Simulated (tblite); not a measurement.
# Ge₃AsH₉ (charge −1): geometry relaxation (part 1 of 2)

System: Ge₃AsH₉, charge −1, multiplicity 2.
Method: GFN2-xTB geometry optimisation, gas phase (tblite 0.8.0).

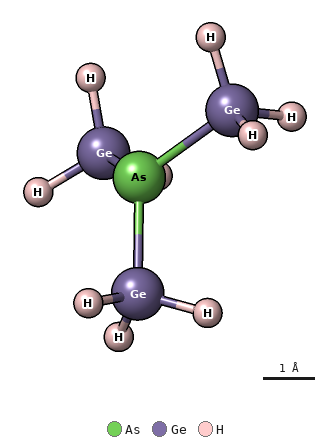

Figure 1. The input geometry (ball-and-stick view, seen at a tilt). Sticks mark near contacts. Bond lengths as drawn: As–Ge 2.38 to 2.41 Å and Ge–H 1.48 to 1.52 Å.

### Input
```
{"job": {"kind": "relax", "xc": "GFN2-xTB", "basis": "xTB"}, "charge": -1, "multiplicity": 2}
As    -0.836774    -0.155774    -1.072269
Ge     0.916438     0.000266    -2.675314
Ge    -2.404314    -1.951391    -1.356069
Ge    -0.231631     0.339466     1.203064
H      1.017968    -1.317334    -3.397977
H      0.578750     1.071414    -3.671081
H      2.202016     0.300999    -2.006990
H     -3.725426    -1.567324    -0.744549
H     -1.871722    -3.196887    -0.669269
H     -2.592507    -2.225200    -2.818893
H      0.596577     1.619000     1.223096
H      0.590970    -0.791503     1.755984
H     -1.480150     0.534200     2.035023
```

The first line tells a small driver script what to run in tblite; the rest is the geometry in Å.

Launched with:
```bash
OMP_NUM_THREADS=1 python <driver script> task.json out
```

### Output
```
step      E/eV     max force
  0    -348.63945    1.192
  1    -348.75785    1.173
  2    -349.51475    0.997
  3    -349.82762    2.080
  4    -350.00434    1.855
  5    -350.60527    1.097
  6    -350.77765    0.657
  7    -350.81305    0.436
  8    -350.84400    0.458
  9    -350.87561    0.488
 10    -350.90795    0.517
 11    -350.93942    0.652
 12    -350.97335    0.678
 13    -351.01486    0.526
 14    -351.04780    0.536
 15    -351.08138    0.632
 16    -351.14508    0.832
 17    -351.24701    1.005
 18    -351.34657    0.908
 19    -351.43924    0.631
 20    -351.48441    0.528
 21    -351.50955    0.525
 22    -351.55468    0.473
 23    -351.58557    0.405
 24    -351.59964    0.230
 25    -351.60556    0.189
 26    -351.61325    0.201
 27    -351.61909    0.214
 28    -351.62525    0.236
 29    -351.63199    0.212
 30    -351.64196    0.287
 31    -351.65435    0.326
 32    -351.66858    0.339
 33    -351.68494    0.382
 34    -351.70354    0.350
 35    -351.72130    0.314
 36    -351.73597    0.239
 37    -351.74535    0.292
 38    -351.75582    0.332
 39    -351.76947    0.307
 40    -351.78353    0.228
 41    -351.79293    0.210
 42    -351.79777    0.178
 43    -351.80164    0.158
 44    -351.80589    0.129
 45    -351.80936    0.174
 46    -351.81158    0.166
 47    -351.81295    0.125
 48    -351.81433    0.070
 49    -351.81551    0.084
 50    -351.81633    0.087
 51    -351.81689    0.065
 52    -351.81730    0.053
 53    -351.81755    0.040
 54    -351.81772    0.046
 55    -351.81790    0.048
 56    -351.81817    0.054
 57    -351.81846    0.055
 58    -351.81870    0.040
 59    -351.81886    0.040
 60    -351.81899    0.043
 61    -351.81918    0.045
 62    -351.81946    0.047
 63    -351.81992    0.067
 64    -351.82069    0.089
 65    -351.82187    0.100
 66    -351.82325    0.085
 67    -351.82445    0.072
 68    -351.82535    0.072
 69    -351.82601    0.066
 70    -351.82681    0.060
 71    -351.82789    0.081
 72    -351.82906    0.101
 73    -351.83004    0.094
 74    -351.83065    0.054
 75    -351.83095    0.036
 76    -351.83114    0.032
 77    -351.83135    0.053
 78    -351.83167    0.069
 79    -351.83216    0.068
 80    -351.83272    0.055
 81    -351.83318    0.051
 82    -351.83345    0.034
 83    -351.83360    0.032
 84    -351.83375    0.025
 85    -351.83391    0.026
 86    -351.83407    0.031
 87    -351.83428    0.041
 88    -351.83459    0.051
 89    -351.83498    0.048
 90    -351.83535    0.038
 91    -351.83565    0.036
 92    -351.83595    0.045
 93    -351.83637    0.060
 94    -351.83700    0.070
 95    -351.83785    0.077
 96    -351.83884    0.089
 97    -351.83982    0.074
 98    -351.84059    0.078
 99    -351.84065    0.060
100    -351.84130    0.034
101    -351.84143    0.028
102    -351.84157    0.019
103    -351.84164    0.023
104    -351.84174    0.027
105    -351.84180    0.020
106    -351.84186    0.014
107    -351.84190    0.013
108    -351.84193    0.011
109    -351.84195    0.011
110    -351.84198    0.013
111    -351.84201    0.016
112    -351.84207    0.021
113    -351.84213    0.022
114    -351.84218    0.018
115    -351.84222    0.016
116    -351.84225    0.014
117    -351.84229    0.014
118    -351.84233    0.018
119    -351.84238    0.022
120    -351.84244    0.022
121    -351.84249    0.019
122    -351.84254    0.022
123    -351.84259    0.023
124    -351.84266    0.022
125    -351.84276    0.026
126    -351.84294    0.037
127    -351.84320    0.046
128    -351.84356    0.064
129    -351.84402    0.081
130    -351.84459    0.090
131    -351.84524    0.088
132    -351.84600    0.070
133    -351.84672    0.062
134    -351.84688    0.083
135    -351.84778    0.062
136    -351.84819    0.055
137    -351.84872    0.048
138    -351.84919    0.054
139    -351.84960    0.049
140    -351.84991    0.051
141    -351.85028    0.056
142    -351.85099    0.058
143    -351.85169    0.073
144    -351.85218    0.098
145    -351.85257    0.080
146    -351.85298    0.055
147    -351.85353    0.046
148    -351.85378    0.042
149    -351.85402    0.037
150    -351.85416    0.038
151    -351.85432    0.036
152    -351.85450    0.041
153    -351.85472    0.047
154    -351.85501    0.048
155    -351.85543    0.052
156    -351.85591    0.073
157    -351.85658    0.104
158    -351.85756    0.132
159    -351.85903    0.152
160    -351.86105    0.135
161    -351.86366    0.139
162    -351.86563    0.143
163    -351.86745    0.123
164    -351.86944    0.093
165    -351.87094    0.083
166    -351.87188    0.076
167    -351.87245    0.054
168    -351.87292    0.042
169    -351.87336    0.044
170    -351.87376    0.052
171    -351.87408    0.049
172    -351.87444    0.041
173    -351.87473    0.033
174    -351.87487    0.029
175    -351.87504    0.028
176    -351.87520    0.031
177    -351.87537    0.032
178    -351.87554    0.034
179    -351.87575    0.038
180    -351.87598    0.038
181    -351.87621    0.041
182    -351.87640    0.035
183    -351.87655    0.035
184    -351.87670    0.034
185    -351.87688    0.025
186    -351.87705    0.028
187    -351.87717    0.028
188    -351.87731    0.034
189    -351.87749    0.054
190    -351.87776    0.068
191    -351.87810    0.066
192    -351.87844    0.048
193    -351.87873    0.034
194    -351.87897    0.045
195    -351.87916    0.054
196    -351.87939    0.052
197    -351.87979    0.050
198    -351.88023    0.045
199    -351.88057    0.053
200    -351.88081    0.045
201    -351.88081    0.045
202    -351.88302    0.014
203    -351.88347    0.014
204    -351.88381    0.063
205    -351.88434    0.020
206    -351.88499    0.026
207    -351.88532    0.090
208    -351.88623    0.040
209    -351.88770    0.069
210    -351.88877    0.112
211    -351.88857    0.086
212    -351.89010    0.088
213    -351.89067    0.036
214    -351.89133    0.032
215    -351.89122    0.076
216    -351.89165    0.036
217    -351.89174    0.021
218    -351.89184    0.013
219    -351.89191    0.016
220    -351.89196    0.008
221    -351.89197    0.004
```

### Trajectory as extended XYZ (Å, eV, eV/Å), 26 frames, from step=0 to step=221
```
13
Properties=species:S:1:pos:R:3:forces:R:3 step=0 energy=-348.63945
As   -0.8368   -0.1558   -1.0723   -0.1130   0.2680  -0.0110
Ge    0.9164    0.0003   -2.6753   -0.5380   0.1320   0.1990
Ge   -2.4043   -1.9514   -1.3561   -0.0600   0.5210  -0.1590
Ge   -0.2316    0.3395    1.2031   -0.3420   0.6740  -0.5410
H     1.0180   -1.3173   -3.3980    0.4340   0.1520  -0.3940
H     0.5788    1.0714   -3.6711    0.7600   0.1380  -0.9080
H     2.2020    0.3010   -2.0070    0.7200   0.0570  -0.4090
H    -3.7254   -1.5673   -0.7445   -0.6090  -0.8340   0.0130
H    -1.8717   -3.1969   -0.6693   -0.5500  -0.3770  -0.1570
H    -2.5925   -2.2252   -2.8189   -0.4500  -0.7400  -0.0350
H     0.5966    1.6190    1.2231    0.1950  -0.1410   0.8590
H     0.5910   -0.7915    1.7560    0.1780   0.1420   0.7160
H    -1.4801    0.5342    2.0350    0.3730   0.0060   0.8250
13
Properties=species:S:1:pos:R:3:forces:R:3 step=9 energy=-350.87561
As   -0.9856    0.1495   -1.1280    0.4100   0.0090   0.0840
Ge    1.0021    0.1792   -2.8010   -0.1010  -0.1290   0.1690
Ge   -2.6844   -1.9849   -1.4614    0.0220  -0.0040  -0.0120
Ge   -0.2192    0.5504    1.3237   -0.1150   0.2300  -0.2020
H     1.2370   -1.1655   -3.5685   -0.1090   0.0930   0.1120
H     1.0656    1.0660   -4.1168    0.0930   0.0090   0.1350
H     2.4877    0.3146   -2.3240   -0.0900   0.1160  -0.0860
H    -4.1055   -2.1208   -0.7843   -0.1690  -0.1180  -0.1820
H    -2.1958   -3.3043   -0.8008    0.1310  -0.0150   0.0880
H    -2.9274   -2.7118   -2.8387   -0.2550  -0.0240   0.0140
H     0.7847    1.6655    1.8096   -0.1530   0.0490   0.0480
H     0.5669   -0.5636    1.9893    0.2690  -0.4070   0.0230
H    -1.2660    0.5858    2.5058    0.0690   0.1910  -0.1920
13
Properties=species:S:1:pos:R:3:forces:R:3 step=18 energy=-351.34657
As   -0.7605    0.5160   -1.0444    0.2300   0.0740  -0.1470
Ge    1.0977    0.1291   -2.6197   -0.6470   0.6370   0.0090
Ge   -2.8209   -2.0857   -1.5047   -0.1630   0.3760  -0.1700
Ge   -0.0012    0.5368    1.2456    0.2140  -0.1010  -0.6660
H     1.0937   -1.1742   -3.4408    0.2160   0.0030   0.1420
H     1.0257    1.1251   -3.9274   -0.0690  -0.3740   0.6460
H     2.5777    0.4194   -2.2951    0.0580  -0.2250   0.0080
H    -4.3000   -2.3784   -0.9563    0.0860   0.0140   0.1810
H    -2.1809   -3.3147   -0.7880   -0.0180  -0.2760   0.0530
H    -3.2209   -2.8890   -2.8244    0.1900  -0.0820  -0.0450
H     0.7506    1.7252    1.8814    0.3110  -0.0340  -0.1370
H     0.6845   -0.6621    1.9290    0.0600   0.1260   0.0080
H    -1.1851    0.7125    2.1496   -0.4670  -0.1370   0.1180
13
Properties=species:S:1:pos:R:3:forces:R:3 step=27 energy=-351.61909
As   -0.7982    0.6196   -1.1020   -0.0490   0.0650   0.0880
Ge    1.0134    0.1322   -2.5035   -0.1250   0.1340  -0.1100
Ge   -2.7451   -2.0194   -1.4990    0.0000  -0.0030  -0.0120
Ge    0.0109    0.4675    1.1019   -0.1860   0.0820  -0.0160
H     1.1071   -1.1637   -3.3052   -0.0030  -0.1170   0.0520
H     0.8730    1.0925   -3.7136    0.0840  -0.0510   0.0470
H     2.4975    0.3425   -2.1976    0.0490   0.0270   0.1150
H    -4.2078   -2.2851   -0.8872    0.0230   0.0140  -0.0240
H    -2.1755   -3.3199   -0.7965    0.0410  -0.0390   0.0270
H    -3.1001   -2.8443   -2.8310   -0.0040   0.0140   0.0160
H     0.8205    1.6635    1.6828   -0.0050  -0.0430  -0.0850
H     0.7166   -0.6487    1.8816    0.0430  -0.0940  -0.1210
H    -1.2522    0.6233    1.9741    0.1310   0.0110   0.0220
13
Properties=species:S:1:pos:R:3:forces:R:3 step=36 energy=-351.73597
As   -0.9960    0.8235   -1.1456    0.1840  -0.0970  -0.0510
Ge    0.8765    0.1473   -2.4271   -0.0690   0.1390   0.1190
Ge   -2.5831   -1.9859   -1.4644   -0.1640  -0.1730  -0.0170
Ge   -0.1041    0.4181    0.9896   -0.0760   0.0980  -0.1880
H     1.0772   -1.2432   -3.0485   -0.1150   0.0560  -0.0210
H     0.9658    1.0508   -3.6830   -0.0010  -0.1530  -0.0120
H     2.3180    0.3486   -1.9267   -0.0380   0.0520   0.1180
H    -4.0931   -2.1702   -0.8849    0.1460   0.0320   0.0160
H    -2.0965   -3.3584   -0.7643   -0.0420   0.0650  -0.0420
H    -3.0216   -2.7745   -2.8130    0.0800   0.0240   0.0470
H     0.8536    1.5633    1.3871    0.0650  -0.0180   0.1230
H     0.7343   -0.7731    1.4924   -0.1570   0.0740  -0.0400
H    -1.1709    0.6136    2.0930    0.1870  -0.0980  -0.0510
13
Properties=species:S:1:pos:R:3:forces:R:3 step=45 energy=-351.80936
As   -1.1008    0.9417   -1.2149   -0.0040  -0.0530   0.0380
Ge    0.8072    0.1962   -2.3468   -0.0430   0.0430   0.0750
Ge   -2.5064   -1.9949   -1.4576   -0.0320  -0.0550   0.0450
Ge   -0.1401    0.4573    0.8657   -0.0580  -0.0300  -0.0440
H     0.9672   -1.2333   -2.8472   -0.0050  -0.0740   0.0230
H     1.0522    0.9361   -3.6718    0.0290   0.0450  -0.0330
H     2.1719    0.3990   -1.6709   -0.0180   0.0100  -0.0370
H    -3.9930   -2.1219   -0.8658    0.0240   0.0330   0.0130
H    -2.0825   -3.3790   -0.7635    0.0160   0.0340  -0.0130
H    -2.9577   -2.7629   -2.7915    0.0200  -0.0010  -0.0370
H     0.9227    1.4829    1.2783    0.1460   0.0770   0.0540
H     0.6368   -0.8178    1.1711   -0.0070  -0.0330  -0.0320
H    -1.0173    0.5567    2.1197   -0.0680   0.0050  -0.0520
13
Properties=species:S:1:pos:R:3:forces:R:3 step=54 energy=-351.81772
As   -1.1260    0.9472   -1.2103    0.0220   0.0080  -0.0030
Ge    0.7866    0.2036   -2.3320    0.0070   0.0160   0.0040
Ge   -2.4954   -2.0014   -1.4536    0.0130   0.0060   0.0090
Ge   -0.1276    0.4700    0.8450   -0.0320  -0.0290   0.0170
H     0.9452   -1.2424   -2.7977   -0.0010  -0.0100   0.0060
H     1.0681    0.9310   -3.6615   -0.0130   0.0020  -0.0250
H     2.1478    0.4126   -1.6522   -0.0120   0.0040  -0.0030
H    -3.9768   -2.1078   -0.8558    0.0040   0.0000  -0.0020
H    -2.0742   -3.3810   -0.7627    0.0050  -0.0050   0.0000
H    -2.9425   -2.7612   -2.7955   -0.0030  -0.0040  -0.0010
H     0.9676    1.4721    1.2806    0.0140  -0.0260   0.0160
H     0.6160   -0.8360    1.1146   -0.0070   0.0150  -0.0020
H    -1.0286    0.5531    2.0858    0.0010   0.0210  -0.0160
13
Properties=species:S:1:pos:R:3:forces:R:3 step=63 energy=-351.81992
As   -1.1191    0.9594   -1.2099   -0.0010   0.0140  -0.0350
Ge    0.7848    0.2111   -2.3424   -0.0140   0.0140   0.0560
Ge   -2.4768   -2.0009   -1.4448   -0.0250   0.0220  -0.0590
Ge   -0.1327    0.4660    0.8435   -0.0200  -0.0130   0.0540
H     0.9415   -1.2412   -2.7808    0.0060  -0.0250  -0.0100
H     1.0519    0.9200   -3.6832    0.0050   0.0030  -0.0180
H     2.1441    0.4285   -1.6612   -0.0020   0.0140  -0.0310
H    -3.9615   -2.0990   -0.8499    0.0150  -0.0020   0.0060
H    -2.0642   -3.3831   -0.7624    0.0110  -0.0340   0.0220
H    -2.9340   -2.7585   -2.7940    0.0190   0.0250   0.0370
H     0.9855    1.4304    1.3010    0.0100   0.0220  -0.0060
H     0.5889   -0.8489    1.1150   -0.0300  -0.0330   0.0110
H    -1.0482    0.5760    2.0738    0.0250  -0.0060  -0.0270
13
Properties=species:S:1:pos:R:3:forces:R:3 step=72 energy=-351.82906
As   -1.1059    1.0093   -1.2087    0.0200  -0.0300  -0.0630
Ge    0.7656    0.2212   -2.3741   -0.0390   0.0320   0.0500
Ge   -2.3624   -1.9696   -1.4147   -0.0150  -0.0300   0.0510
Ge   -0.1775    0.4167    0.8466    0.0140   0.0710   0.0700
H     0.9512   -1.2495   -2.7321    0.0090  -0.0160   0.0210
H     0.9602    0.8490   -3.7672   -0.0060   0.0210  -0.0010
H     2.1416    0.5283   -1.7662    0.0320   0.0000  -0.0200
H    -3.8449   -2.0242   -0.8104    0.0090   0.0010   0.0030
H    -1.9968   -3.3893   -0.7460   -0.0040   0.0360  -0.0190
H    -2.8535   -2.6883   -2.7618   -0.0030  -0.0090  -0.0300
H     1.0258    1.2743    1.3300   -0.0360  -0.0610  -0.0440
H     0.3666   -0.9709    1.1624   -0.0010  -0.0050  -0.0040
H    -1.1100    0.6528    2.0468    0.0180  -0.0100  -0.0150
13
Properties=species:S:1:pos:R:3:forces:R:3 step=81 energy=-351.83318
As   -1.1096    1.0246   -1.2222    0.0490  -0.0140   0.0040
Ge    0.7729    0.2366   -2.3652   -0.0210   0.0290  -0.0170
Ge   -2.3252   -1.9632   -1.3945   -0.0340  -0.0120   0.0010
Ge   -0.2100    0.4056    0.8420    0.0330  -0.0080  -0.0050
H     0.9606   -1.2468   -2.6732    0.0270   0.0130   0.0060
H     0.9166    0.8280   -3.7839   -0.0030  -0.0160   0.0130
H     2.1727    0.5801   -1.8244   -0.0220  -0.0010   0.0130
H    -3.8066   -2.0087   -0.7859    0.0080  -0.0060  -0.0020
H    -1.9711   -3.3903   -0.7430   -0.0020   0.0030  -0.0080
H    -2.8253   -2.6620   -2.7550    0.0010   0.0030   0.0100
H     1.0472    1.1776    1.3098   -0.0050  -0.0060  -0.0240
H     0.2527   -1.0138    1.1530   -0.0150   0.0090  -0.0030
H    -1.1147    0.6921    2.0473   -0.0140   0.0070   0.0130
```
